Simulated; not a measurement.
# Sr: what a guessed cell relaxes into, part 3 of 3

Aim: relax a trial structure of Sr and see where it ends.

DFT PBE, scalar-relativistic, plane waves, PAW. Earlier steps stand in the parts before.

## (4) Final relaxation

The end of the coarse run is made exact in the group found at a tolerance of 0.06 Å and reduced to its primitive cell.

Input file input.yaml:

```yaml
crystal:
  lattice:
    - [3.9163855644, 0.0, 0.0]
    - [0.0, 3.9163855644, 0.0]
    - [0.0, 0.0, 3.9163855644]
  atoms:
    - { symbol: Sr, position: [0.0, 0.0, 0.0] }
basis:
  ecutwfc: 420
kpoints:
  mp_grid: { grid: [14, 14, 14] }
hamiltonian:
  xc: pbe
scf:
  occupations: { method: gaussian, width: 0.1 }
output:
  forces: true
  stress: true
  eigenvalues: true
relax:
  adjacent_minimum: "off"
  f_tol: 0.01
  max_steps: 80
  cell: { stress_tol: 0.05 }
```

Run with:

```console
> dft run input.yaml --threads 1 --pin off --max-ram 2560MiB --backend cpu --events-out ev --progress --plain --runs-dir out
```

What it wrote, shortened:

```text
Warning: RAYON_NUM_THREADS=1 ignored (pool sized by the plan → 1); use --threads N
[...]
Pseudopotentials: kind: paw
Pseudopotential: Sr, paw, valence charge 10, recommended cutoff 420 eV (normal), Sr.paw
Functional definition: PBE
[...]
Crystal: 1 atoms, lattice volume = 60.070 Å³
Basis set: ecut = 420 eV, 1189 PW (Γ), exchange–correlation on 54×54×54 points (8 copies of the dense FFT grid, shifted against one another)
[...]
--- Relaxed structure (3 steps of the walk, 3 accepted, 1 SCFs on fresh bases) ---
  F+E_penalty+E_count = -3543.83871679 eV   max|allowed force component| = 0.000e0 eV/Å   (the final SCF, on the basis selected at the relaxed cell)
  cell:  # Å, volume = 56.4572 Å³
    - [3.836246727605889, 7.703719777548943e-34, 2.5679065925163143e-34]
    - [-2.5679065925163143e-34, 3.836246727605889, -6.419766481290786e-35]
    - [1.925929944387236e-34, 6.419766481290786e-35, 3.836246727605889]
  atoms:
    - { symbol: Sr, position: [0.0, 0.0, 0.0] }
```

Wall time 29 s (1 thread of Intel Xeon at 2.50GHz (Skylake/Cascade Lake), shared host); peak memory 0.39 GiB.

The steps of the relaxation:

| step | E - E(step 1) (eV/cell) | largest force component (eV/Å) | pressure (GPa) | volume (Å³) |
| --- | --- | --- | --- | --- |
| 1 | 0.0000 | 0.0000 | -0.38 | 60.07 |
| 2 | -0.0016 | 0.0000 | -0.30 | 59.33 |
| 3 | -0.0042 | 0.0000 | 0.03 | 56.46 |
| 4 | -0.0041 | 0.0000 | 0.03 | 56.46 |

Step 1 is the start. Step 4 repeats the geometry before it on a plane-wave basis chosen anew for that cell, so its energy need not be comparable with the rows above.

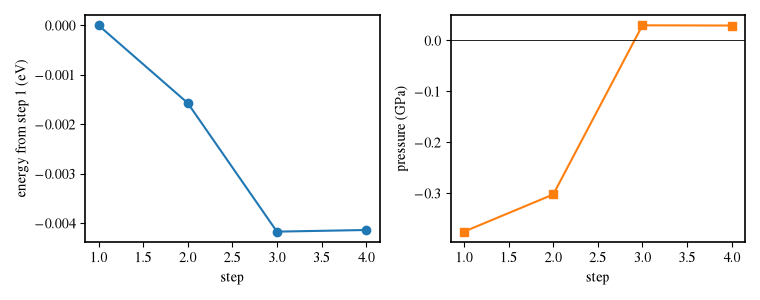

Energy and pressure along the relaxation.

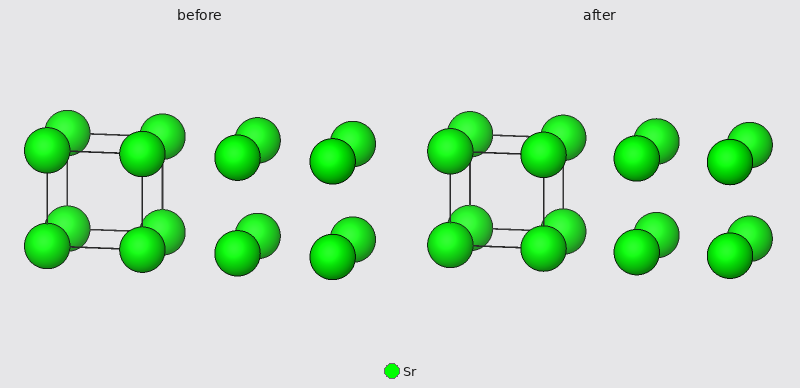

The structure before (left) and after (right) the relaxation, drawn at the same scale.

|  | before | after | change |
| --- | --- | --- | --- |
| a (Å) | 3.916 | 3.836 | -2.0 % |
| b (Å) | 3.916 | 3.836 | -2.0 % |
| c (Å) | 3.916 | 3.836 | -2.0 % |
| volume (Å³/atom) | 60.07 | 56.46 | -6.0 % |
| shortest distance (Å) | 3.916 | 3.836 | -2.0 % |
| space group (0.01 Å) | Pm-3m | Pm-3m | same |

Forces and stress were held to the start's 48 operations: a distortion of lower symmetry was not tested.

## (5) Changed: mp_grid.shift [0.5, 0.5, 0.5], occupations.width 0.05, n_extra_bands 2

Changes to input.yaml since step 4:

```diff
@@ -10,3 +10,3 @@
 kpoints:
-  mp_grid: { grid: [14, 14, 14] }
+  mp_grid: { grid: [14, 14, 14], shift: [0.5, 0.5, 0.5] }
 hamiltonian:
@@ -14,7 +14,8 @@
 scf:
-  occupations: { method: gaussian, width: 0.1 }
+  occupations: { method: gaussian, width: 0.05 }
+  n_extra_bands: 2
 output:
   forces: true
+  eigenvalues: true
   stress: true
-  eigenvalues: true
 relax:
```

Run with:

```console
> dft run input.yaml --threads 1 --pin off --max-ram 2560MiB --backend cpu --events-out ev --progress --plain --runs-dir out
```

What it wrote, shortened:

```text
Warning: RAYON_NUM_THREADS=1 ignored (pool sized by the plan → 1); use --threads N
scf.n_extra_bands = 2 over 5 filled bands (N_el = 10.0): the run solves 7 bands
[...]
[... 3 set-up lines as earlier in the session ...]
[...]
Crystal: 1 atoms, lattice volume = 60.070 Å³
[...]
--- Relaxed structure (3 steps of the walk, 3 accepted, 1 SCFs on fresh bases) ---
  F+E_penalty+E_count = -3543.83391431 eV   max|allowed force component| = 0.000e0 eV/Å   (the final SCF, on the basis selected at the relaxed cell)
  cell:  # Å, volume = 57.3108 Å³
    - [3.8554831779742513, 1.925929944387236e-34, 1.6049416203226964e-34]
    - [1.925929944387236e-34, 3.8554831779742513, -3.209883240645393e-35]
    - [1.6049416203226964e-34, -3.209883240645393e-35, 3.8554831779742513]
  atoms:
    - { symbol: Sr, position: [0.0, 0.0, 0.0] }
```

It took 15 s on 1 thread of Intel Xeon at 2.50GHz (Skylake/Cascade Lake), shared host; peak memory 0.35 GiB.

| run | ending | energy change | pressure (GPa) | gap (eV) | force (eV/Å) | cycles | time |
| --- | --- | --- | --- | --- | --- | --- | --- |
| step 4 | converged | 0 | 0.0 | 0.00 | 0.00 | - | 29 s |
| variant | converged | +3.4 meV/atom (σ→0) | 0.0 | 0.00 | 0.00 | - | 15 s |

Changing the k-point mesh, smearing and band count moves the energy by +3.4 meV/atom (σ→0 values), and the final volume goes from 56.46 to 57.31 Å³. More than one kind of setting changed, and this run alone doesn't tell their shares apart. Cost: 15 s against 29 s.

## (6) Relaxation repeated from the relaxed cell

Changes to input.yaml since step 4:

```diff
@@ -2,5 +2,5 @@
   lattice:
-    - [3.9163855644, 0.0, 0.0]
-    - [0.0, 3.9163855644, 0.0]
-    - [0.0, 0.0, 3.9163855644]
+    - [3.8362467276, 0.0, 0.0]
+    - [0.0, 3.8362467276, 0.0]
+    - [0.0, 0.0, 3.8362467276]
   atoms:
@@ -19,2 +19,6 @@
   eigenvalues: true
+  write_density: true
+  write_potential: true
+  elf: true
+  volumetric_format: npy
 relax:
```

Run with:

```console
> dft run input.yaml --threads 1 --pin off --max-ram 2560MiB --backend cpu --events-out ev --progress --plain --runs-dir out
```

What it wrote, shortened:

```text
Warning: RAYON_NUM_THREADS=1 ignored (pool sized by the plan → 1); use --threads N
[...]
[... 3 set-up lines as earlier in the session ...]
[...]
Crystal: 1 atoms, lattice volume = 56.457 Å³
Basis set: ecut = 420 eV, 1141 PW (Γ), exchange–correlation on 54×54×54 points (8 copies of the dense FFT grid, shifted against one another)
[...]
  k-point 0: bands = ["-32.0458", "-13.8961", "-13.8961", "-13.8961", "1.3330", "5.4720", "5.4720", "9.7201", "9.7201"]
[...]
--- Relaxed structure (1 steps of the walk, 1 accepted, 1 SCFs on fresh bases) ---
  F+E_penalty+E_count = -3543.83871679 eV   max|allowed force component| = 0.000e0 eV/Å   (the final SCF, on the basis selected at the relaxed cell)
  cell:  # Å, volume = 56.4572 Å³
    - [3.8362467276, 0.0, 0.0]
    - [0.0, 3.8362467276, 0.0]
    - [0.0, 0.0, 3.8362467276]
  atoms:
    - { symbol: Sr, position: [0.0, 0.0, 0.0] }
```

It took 18 s on 1 thread of Intel Xeon at 2.50GHz (Skylake/Cascade Lake), shared host; peak memory 0.39 GiB.

Relaxation path:

| step | E - E(step 1) (eV/cell) | largest force component (eV/Å) | pressure (GPa) | volume (Å³) |
| --- | --- | --- | --- | --- |
| 1 | 0.0000 | 0.0000 | 0.03 | 56.46 |
| 2 | 0.0000 | 0.0000 | 0.03 | 56.46 |

Step 1 is the start. Step 2 repeats the geometry before it on a plane-wave basis chosen anew for that cell, so its energy need not be comparable with the rows above.

|  | before | after | change |
| --- | --- | --- | --- |
| a (Å) | 3.836 | 3.836 | 0.0 % |
| b (Å) | 3.836 | 3.836 | 0.0 % |
| c (Å) | 3.836 | 3.836 | 0.0 % |
| volume (Å³/atom) | 56.46 | 56.46 | 0.0 % |
| shortest distance (Å) | 3.836 | 3.836 | 0.0 % |
| space group (0.01 Å) | Pm-3m | Pm-3m | same |

The run keeps the 48 symmetry operations of the start, so it could not have lowered the symmetry.

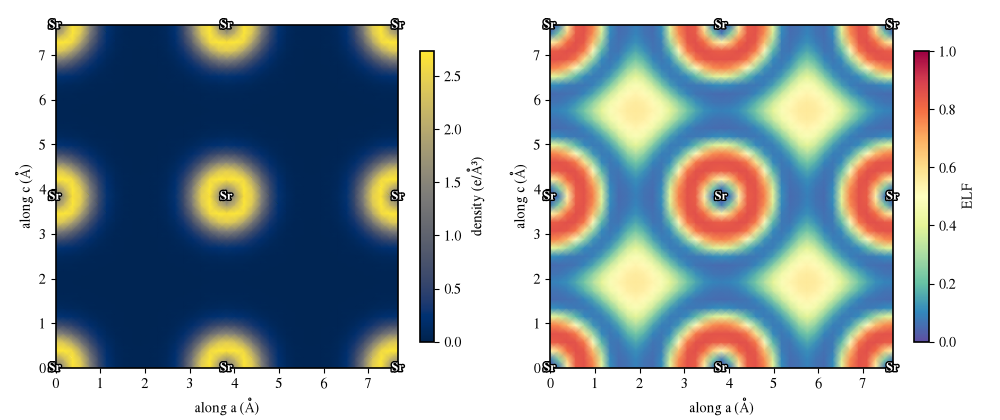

Density (left) and ELF (right) in a lattice plane of the grid's cell (edges 3.84 and 3.84 Å, at 0.000 of the third edge), which holds Sr. Only atoms in the plane are labelled. Both are smooth fields of the valence electrons: close to the nuclei they are not physical.

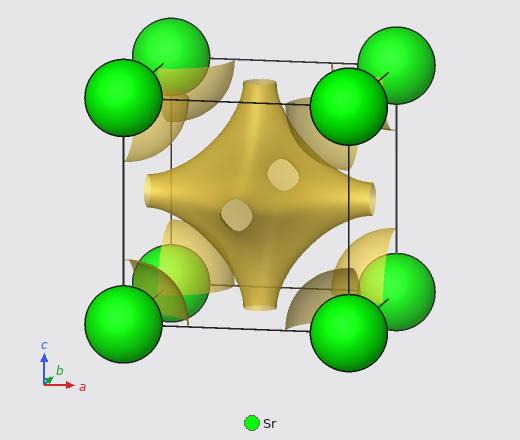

Surface of ELF = 0.55, drawn in one cell.

The highest ELF values outside the cores: 0.61 between the atoms, 3.0 Å from Sr.

## (7) Outcome

The summary covers parts 1 to 3. Changes of volume or cell count from the first structure of part 1.

| quantity | value |
| --- | --- |
| symmetry at the end (tolerance 0.05 Å) | space group Pm-3m (No. 221) |
| conventional cell | a = 3.836 Å, b = 3.836 Å, c = 3.836 Å, α = 90.00°, β = 90.00°, γ = 90.00° |
| volume | 56.46 Å³/atom |
| energy over the standard state | +0.39 eV/atom |
| gap on the mesh | none (metal) |

The symmetry goes from space group Pmmm (No. 47) to space group Pm-3m (No. 221), and the volume per atom shrinks by 13.0 % from the first guess. It lies above the element's standard state, so it is metastable at best. No finished test with a distortion of lower symmetry is shown, so the end may be a saddle point.
